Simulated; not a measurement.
# Run report: GeH2ClF, geometry relaxation

- system: GeH2ClF
- method: RKS PBE-D4/def2-SVP

It belongs to a series of runs on one base structure; here: end point B relaxed.

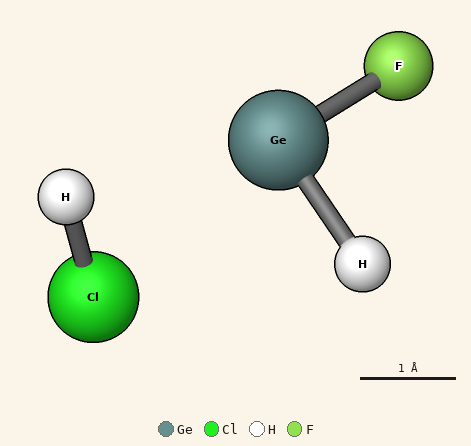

**Figure 1.** The input geometry (ball-and-stick view, seen at a tilt). Sticks mark near contacts.

Input file:
```yaml
crystal:
  periodic: [false, false, false]
  atoms:
    - { symbol: Ge, position_ang: [-0.066091, -0.036247, -0.812472] }
    - { symbol: Cl, position_ang: [1.77946, -0.154234, 2.056061] }
    - { symbol: H, position_ang: [2.154513, 0.135072, 0.801957] }
    - { symbol: F, position_ang: [-1.168053, 1.338821, -0.588476] }
    - { symbol: H, position_ang: [-1.130029, -1.177312, -0.34637] }
basis:
  gaussian: { orbitals: def2-SVP }
hamiltonian:
  xc: pbe
  dispersion: d4
relax:
  f_tol: 0.03
  max_steps: 50
output:
  orbitals: {}
```

Machine: 1 thread of Arm Neoverse V1, 24 GiB of memory available, shared host.

Command:
```bash
dft run input.yaml --threads 1 --pin off --max-ram 2048MiB --backend cpu --events-out ev --progress --plain --runs-dir out
```

Output:
```
The last accepted step is kept in [file] (removed where the run ends without a failure and the disk answers)
Engine: dft, aarch64-unknown-linux-gnu
Functional definition: PBE
  parameter kappa = 0.804
  parameter beta = 0.06672455060314922
  exchange = pbe_x(kappa = kappa, mu = beta*pi^2/3)
  correlation = pbe_c(beta = beta)
810 factors; their error is unknown
mean field evaluation 1: about -71758.3020 eV, gradient 3.9e1 eV
mean field evaluation 2: about -71715.2069 eV, gradient 1.5e2 eV
mean field evaluation 4: about -71760.7663 eV, gradient 7.9e0 eV
mean field evaluation 8: about -71760.8823 eV, gradient 1.4e-1 eV
mean field evaluation 16: about -71760.8258 eV, gradient 3.8e-5 eV
mean field -71760.82581827 eV, -2637.1617075867 hartree, gradient 3.8e-5 eV, S^2 0.000000; 0 other end points of the search recorded, 0 dependent functions left out
the calculation of the forces begins
reference -71760.82584802 eV, -2637.1617086800 hartree; 30, 30 occupied and 44, 44 virtual orbitals, 810 factors
relax step   1: F+E_penalty+E_count = -71760.90411605 eV  Δ(F+E_penalty+E_count) = +0.000e0 eV  max|allowed force component| = 1.028e0 eV/Å  Δτ_max = 0.0000 Å  (25 SCF iters, accepted)
these checks for a lower state are left out or cut short: starts, cluster_reference, orbital_swaps, neighbouring_geometries, increment
810 factors; their error is unknown
mean field -71760.86704840 eV, -2637.1632227659 hartree, gradient 9.9e-6 eV, S^2 0.000000; 0 other end points of the search recorded, 0 dependent functions left out
the calculation of the forces begins
reference -71760.86707777 eV, -2637.1632238454 hartree; 30, 30 occupied and 44, 44 virtual orbitals, 810 factors
relax step   2: F+E_penalty+E_count = -71760.95038670 eV  Δ(F+E_penalty+E_count) = -4.627e-2 eV  max|allowed force component| = 7.048e-1 eV/Å  Δτ_max = 0.1959 Å  (28 SCF iters, accepted)
these checks for a lower state are left out or cut short: starts, cluster_reference, orbital_swaps, neighbouring_geometries, increment
810 factors; their error is unknown
mean field -71760.85552916 eV, -2637.1627994418 hartree, gradient 3.8e-5 eV, S^2 0.000000; 0 other end points of the search recorded, 0 dependent functions left out
the calculation of the forces begins
reference -71760.85555862 eV, -2637.1628005244 hartree; 30, 30 occupied and 44, 44 virtual orbitals, 810 factors
relax step   3: F+E_penalty+E_count = -71760.94149993 eV  Δ(F+E_penalty+E_count) = +8.887e-3 eV  max|allowed force component| = 1.245e0 eV/Å  Δτ_max = 0.1939 Å  (30 SCF iters, rejected (line search))
these checks for a lower state are left out or cut short: starts, cluster_reference, orbital_swaps, neighbouring_geometries, increment
810 factors; their error is unknown
mean field evaluation 32: about -71760.9384 eV, gradient 1.4e-1 eV
mean field -71760.88179134 eV, -2637.1637645591 hartree, gradient 2.4e-5 eV, S^2 0.000000; 0 other end points of the search recorded, 0 dependent functions left out
the calculation of the forces begins
reference -71760.88182074 eV, -2637.1637656395 hartree; 30, 30 occupied and 44, 44 virtual orbitals, 810 factors
relax step   4: F+E_penalty+E_count = -71760.96629601 eV  Δ(F+E_penalty+E_count) = -1.591e-2 eV  max|allowed force component| = 7.893e-1 eV/Å  Δτ_max = 0.0941 Å  (27 SCF iters, accepted)
these checks for a lower state are left out or cut short: starts, cluster_reference, orbital_swaps, neighbouring_geometries, increment
810 factors; their error is unknown
mean field -71760.90152411 eV, -2637.1644897251 hartree, gradient 6.7e-6 eV, S^2 0.000000; 0 other end points of the search recorded, 0 dependent functions left out
the calculation of the forces begins
reference -71760.90155323 eV, -2637.1644907951 hartree; 30, 30 occupied and 44, 44 virtual orbitals, 810 factors
relax step   5: F+E_penalty+E_count = -71760.98844040 eV  Δ(F+E_penalty+E_count) = -2.214e-2 eV  max|allowed force component| = 5.498e-1 eV/Å  Δτ_max = 0.1000 Å  (27 SCF iters, accepted)
these checks for a lower state are left out or cut short: starts, cluster_reference, orbital_swaps, neighbouring_geometries, increment
810 factors; their error is unknown
mean field -71760.92207664 eV, -2637.1652450165 hartree, gradient 3.4e-5 eV, S^2 0.000000; 0 other end points of the search recorded, 0 dependent functions left out
the calculation of the forces begins
reference -71760.92210610 eV, -2637.1652460992 hartree; 30, 30 occupied and 44, 44 virtual orbitals, 810 factors
relax step   6: F+E_penalty+E_count = -71761.01075726 eV  Δ(F+E_penalty+E_count) = -2.232e-2 eV  max|allowed force component| = 7.486e-1 eV/Å  Δτ_max = 0.1438 Å  (29 SCF iters, accepted)
these checks for a lower state are left out or cut short: starts, cluster_reference, orbital_swaps, neighbouring_geometries, increment
810 factors; their error is unknown
mean field -71760.97540406 eV, -2637.1672047630 hartree, gradient 3.1e-5 eV, S^2 0.000000; 0 other end points of the search recorded, 0 dependent functions left out
the calculation of the forces begins
reference -71760.97543339 eV, -2637.1672058409 hartree; 30, 30 occupied and 44, 44 virtual orbitals, 810 factors
relax step   7: F+E_penalty+E_count = -71761.06394877 eV  Δ(F+E_penalty+E_count) = -5.319e-2 eV  max|allowed force component| = 1.387e-1 eV/Å  Δτ_max = 0.2000 Å  (29 SCF iters, accepted)
these checks for a lower state are left out or cut short: starts, cluster_reference, orbital_swaps, neighbouring_geometries, increment
810 factors; their error is unknown
mean field -71760.98466514 eV, -2637.1675451016 hartree, gradient 2.8e-5 eV, S^2 0.000000; 0 other end points of the search recorded, 0 dependent functions left out
the calculation of the forces begins
reference -71760.98469456 eV, -2637.1675461826 hartree; 30, 30 occupied and 44, 44 virtual orbitals, 810 factors
relax step   8: F+E_penalty+E_count = -71761.07313792 eV  Δ(F+E_penalty+E_count) = -9.189e-3 eV  max|allowed force component| = 9.991e-2 eV/Å  Δτ_max = 0.1651 Å  (30 SCF iters, accepted)
these checks for a lower state are left out or cut short: starts, cluster_reference, orbital_swaps, neighbouring_geometries, increment
810 factors; their error is unknown
mean field evaluation 64: about -71761.0466 eV, gradient 7.3e-2 eV
mean field -71760.98834853 eV, -2637.1676804634 hartree, gradient 8.2e-6 eV, S^2 0.000000; 0 other end points of the search recorded, 0 dependent functions left out
the calculation of the forces begins
reference -71760.98837788 eV, -2637.1676815423 hartree; 30, 30 occupied and 44, 44 virtual orbitals, 810 factors
relax step   9: F+E_penalty+E_count = -71761.07733788 eV  Δ(F+E_penalty+E_count) = -4.200e-3 eV  max|allowed force component| = 4.399e-2 eV/Å  Δτ_max = 0.0513 Å  (27 SCF iters, accepted)
these checks for a lower state are left out or cut short: starts, cluster_reference, orbital_swaps, neighbouring_geometries, increment
810 factors; their error is unknown
mean field -71760.98867352 eV, -2637.1676924069 hartree, gradient 2.9e-5 eV, S^2 0.000000; 0 other end points of the search recorded, 0 dependent functions left out
the calculation of the forces begins
reference -71760.98870289 eV, -2637.1676934859 hartree; 30, 30 occupied and 44, 44 virtual orbitals, 810 factors
relax step  10: F+E_penalty+E_count = -71761.07785303 eV  Δ(F+E_penalty+E_count) = -5.151e-4 eV  max|allowed force component| = 1.520e-2 eV/Å  Δτ_max = 0.0113 Å  (24 SCF iters, accepted)
```

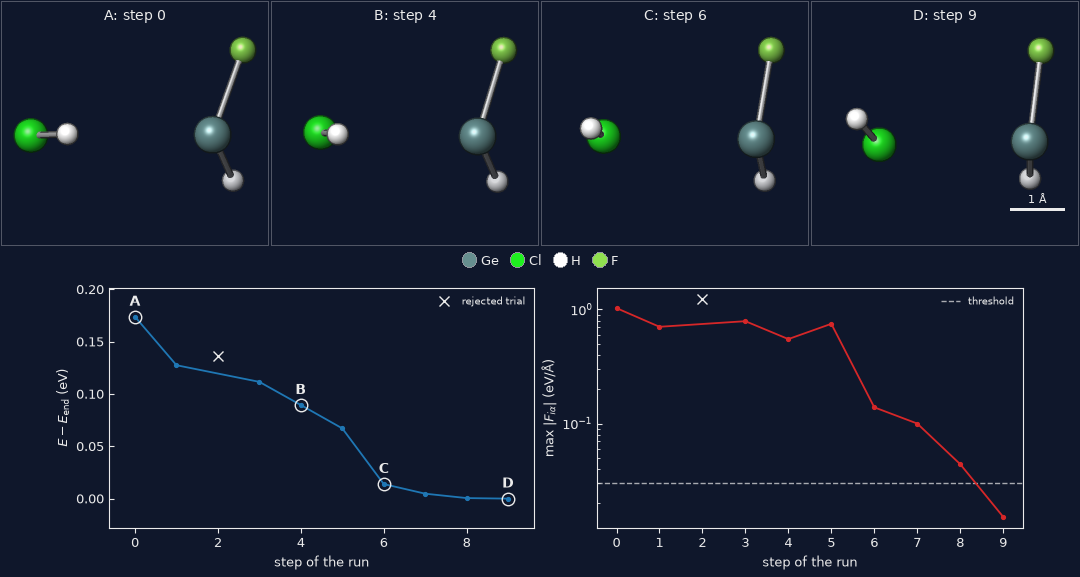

**Figure 2.** Frames of the relaxation (ball-and-stick view, seen at a tilt) above the curves, on which the letters mark them (the first geometry is step 0 here and step 1 in the log).

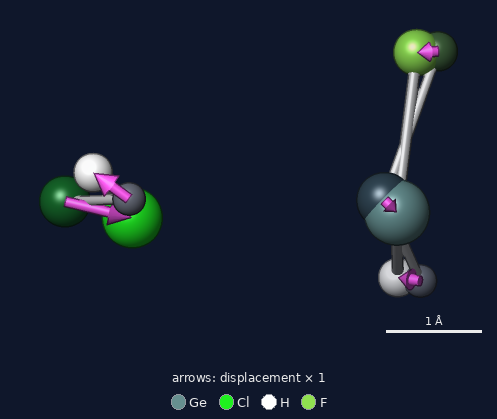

**Figure 3.** Start (faint) and end (solid) with the displacements as pink arrows, at true length (ball-and-stick view, seen at a tilt). The two geometries are laid on each other by the best rigid fit. The atom that moves furthest after the best rigid fit is Cl2 (0.73 Å). By element the largest moves are Cl 0.73 Å, H 0.47 Å, F 0.23 Å, Ge 0.18 Å. Among the contacts that change: Cl2–H3 1.341 → 1.301 Å, Ge1–F4 1.776 → 1.786 Å. After 9 geometry steps the energy has fallen by 0.174 eV. Largest force component: 1 eV/Å at the start, 0.015 eV/Å at the end. The line search rejected the trial step at point 2 (counted from 0) and went back. (Atoms are counted from 1 in the order of the input.)

```
810 factors; their error is unknown
mean field -71760.98867352 eV, -2637.1676924069 hartree, gradient 2.9e-5 eV, S^2 0.000000; 1 other end points of the search recorded, 0 dependent functions left out
the calculation of the forces begins
reference -71760.98870289 eV, -2637.1676934859 hartree; 30, 30 occupied and 44, 44 virtual orbitals, 810 factors
Total energy: -71761.07788239 eV, -2637.1709707723 hartree
Atom 0 at    -0.135518    -0.148615    -0.932808 Å, force     0.012788    -0.002290     0.010327 eV/Å
Atom 1 at     1.371376    -0.333870     1.467088 Å, force    -0.007178     0.006822    -0.015198 eV/Å
Atom 2 at     2.382554     0.394475     1.093331 Å, force    -0.006624    -0.002269    -0.001267 eV/Å
Atom 3 at    -0.968142     1.355458    -0.447068 Å, force     0.003873    -0.002244     0.005864 eV/Å
Atom 4 at    -1.080471    -1.161348    -0.069844 Å, force    -0.002859    -0.000019     0.000275 eV/Å
Dipole moment:     0.627492    -0.135565     0.134791 e Å
```

Trajectory as extended XYZ (Å, eV, eV/Å), 10 frames, from step=1 to step=10:
```
5
Properties=species:S:1:pos:R:3:forces:R:3 step=1 energy=-71760.90412
Ge   -0.0661   -0.0362   -0.8125    0.0381  -0.0400   0.1960
Cl    1.7795   -0.1542    2.0561    0.1315   0.2018  -1.0276
H     2.1545    0.1351    0.8020   -0.2233  -0.1850   0.8579
F    -1.1681    1.3388   -0.5885    0.0206   0.0022  -0.0031
H    -1.1300   -1.1773   -0.3464    0.0330   0.0210  -0.0233
5
Properties=species:S:1:pos:R:3:forces:R:3 step=2 energy=-71760.95039
Ge   -0.0112   -0.0326   -0.6978   -0.0081  -0.0130  -0.1240
Cl    1.6294   -0.1763    1.9320    0.2415   0.2012  -0.7048
H     2.1930    0.1592    0.7686   -0.3024  -0.1901   0.6898
F    -1.1445    1.3354   -0.5835    0.0322  -0.0026   0.0706
H    -1.0969   -1.1796   -0.3086    0.0368   0.0045   0.0684
5
Properties=species:S:1:pos:R:3:forces:R:3 step=3 energy=-71760.94150 accepted=F
Ge   -0.0137   -0.0740   -0.7447   -0.1365   0.2455  -0.0440
Cl    1.4921   -0.0542    1.8703    0.7645   0.1372  -1.2451
H     2.2729    0.1118    0.7652   -0.8059  -0.1550   1.2196
F    -1.0789    1.3357   -0.4398    0.1692  -0.2452  -0.0258
H    -1.1026   -1.2132   -0.3403    0.0086   0.0176   0.0953
5
Properties=species:S:1:pos:R:3:forces:R:3 step=4 energy=-71760.96630
Ge   -0.0162   -0.0566   -0.7353   -0.0416   0.0717  -0.0663
Cl    1.5614   -0.1200    1.8995    0.3389   0.1558  -0.7893
H     2.2326    0.1423    0.7736   -0.3902  -0.1539   0.7507
F    -1.1078    1.3366   -0.5087    0.0732  -0.0867   0.0333
H    -1.1002   -1.1962   -0.3185    0.0198   0.0130   0.0716
5
Properties=species:S:1:pos:R:3:forces:R:3 step=5 energy=-71760.98844
Ge    0.0092   -0.0633   -0.7550   -0.1072   0.0369  -0.0336
Cl    1.4804   -0.1179    1.8409    0.2581   0.1042  -0.5498
H     2.1966    0.1479    0.7559   -0.2556  -0.1020   0.5390
F    -1.0593    1.3343   -0.4589    0.0628  -0.0545   0.0056
H    -1.0571   -1.1949   -0.2722    0.0419   0.0153   0.0388
5
Properties=species:S:1:pos:R:3:forces:R:3 step=6 energy=-71761.01076
Ge   -0.0211   -0.0808   -0.8019   -0.0830  -0.0064  -0.0264
Cl    1.3803   -0.1352    1.7391    0.6408   0.2181  -0.7431
H     2.2996    0.1858    0.8218   -0.6006  -0.2159   0.7486
F    -1.0342    1.3396   -0.4245    0.0166  -0.0463  -0.0005
H    -1.0548   -1.2032   -0.2239    0.0261   0.0504   0.0213
5
Properties=species:S:1:pos:R:3:forces:R:3 step=7 energy=-71761.06395
Ge   -0.0909   -0.1121   -0.8811   -0.0207   0.0215   0.0361
Cl    1.3646   -0.1851    1.6158    0.0521   0.0128  -0.1387
H     2.4090    0.2571    0.9733   -0.0640  -0.0207   0.0960
F    -1.0251    1.3402   -0.4225    0.0160  -0.0413  -0.0175
H    -1.0879   -1.1940   -0.1747    0.0166   0.0277   0.0240
5
Properties=species:S:1:pos:R:3:forces:R:3 step=8 energy=-71761.07314
Ge   -0.1164   -0.1342   -0.8976   -0.0036  -0.0328  -0.0999
Cl    1.3910   -0.3054    1.5059   -0.0235  -0.0015   0.0291
H     2.4234    0.3621    1.0800   -0.0219  -0.0034  -0.0114
F    -1.0171    1.3445   -0.4661    0.0057   0.0588   0.0373
H    -1.1110   -1.1608   -0.1117    0.0433  -0.0212   0.0449
5
Properties=species:S:1:pos:R:3:forces:R:3 step=9 energy=-71761.07734
Ge   -0.1397   -0.1465   -0.9392    0.0283  -0.0092   0.0387
Cl    1.3715   -0.3267    1.4756    0.0061   0.0192  -0.0440
H     2.3910    0.3869    1.0938   -0.0256  -0.0140   0.0077
F    -0.9746    1.3534   -0.4474   -0.0012   0.0102   0.0012
H    -1.0783   -1.1610   -0.0722   -0.0076  -0.0063  -0.0037
5
Properties=species:S:1:pos:R:3:forces:R:3 step=10 energy=-71761.07785
Ge   -0.1355   -0.1486   -0.9328    0.0128  -0.0023   0.0103
Cl    1.3714   -0.3339    1.4671   -0.0072   0.0068  -0.0152
H     2.3826    0.3945    1.0933   -0.0066  -0.0023  -0.0013
F    -0.9681    1.3555   -0.4471    0.0039  -0.0022   0.0059
H    -1.0805   -1.1613   -0.0698   -0.0029   0.0000   0.0003
```

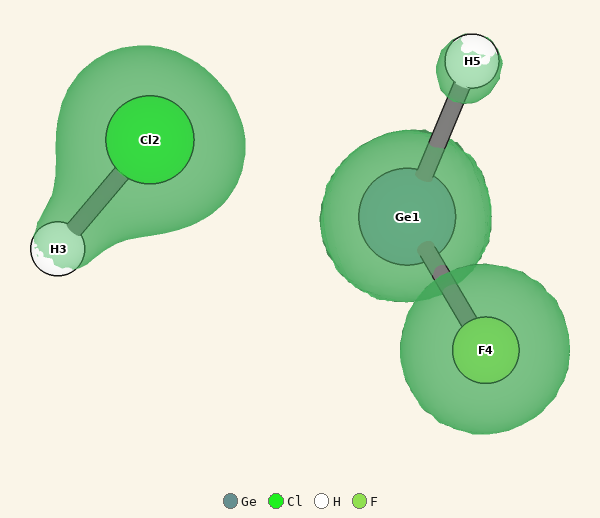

**Figure 4.** Isosurface of the total electron density at 1 e/Å³ (green), seen at a tilt. At this value the surface falls into four separate pieces. It is pinched off along the Ge···Cl (2.84 Å), Ge–F (1.79 Å) and Ge–H (1.63 Å) contacts. On the grid the lowest density along these lines, outside the cores, is 0.18 e/Å³ (Ge···Cl, 2.84 Å), 0.8 e/Å³ (Ge–F, 1.79 Å), 1.6 e/Å³ (Cl–H, 1.30 Å) and 0.78 e/Å³ (Ge–H, 1.63 Å).

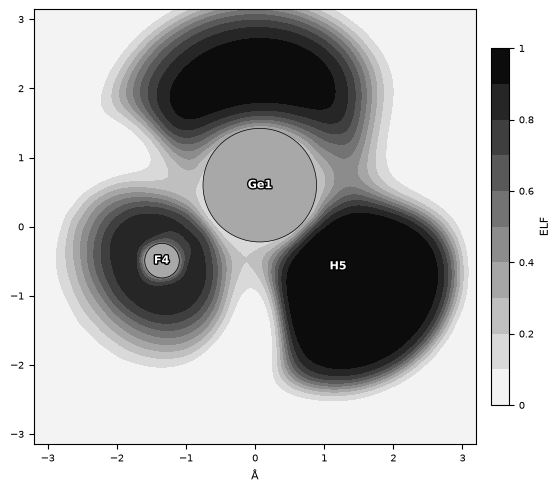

**Figure 5.** Electron localisation function on the plane of atoms F4, Ge1 and H5. Grey discs, where drawn, cover atomic cores. The section cuts through Ge, F and H sites. Ge–F (1.79 Å): the ELF peaks at about 0.80 in the valence shell of F, 0.5 Å from its nucleus, and is about 0.20 at the midpoint. Ge–H (1.63 Å): the ELF climbs to about 1 towards the hydrogen, as it does in any bond to H.

Summary:

- outcome: converged
- total energy: −71761.0779 eV
- mean-field energy: −71760.9887 eV
- largest force (length of the vector) at the end: 0.018 eV/Å
- wall time: 19 s
- peak memory: 0.14 GiB
